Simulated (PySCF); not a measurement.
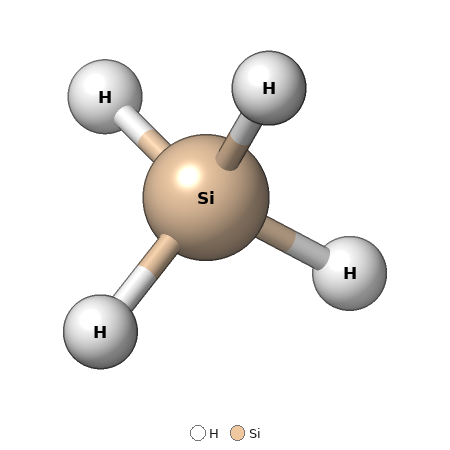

The geometry was computed by an optimisation with PBE0-D4/def2-TZVP. No frequency run is at hand to confirm it as a minimum. Properties computed with CCSD(T)/CBS estimate, frozen core: MP2 correlation extrapolated from def2-TZVPP and def2-QZVPP, CCSD(T) minus MP2 from the smaller set (PySCF 2.14.0).

**Give the T1 diagnostic at this level.**

0.011.
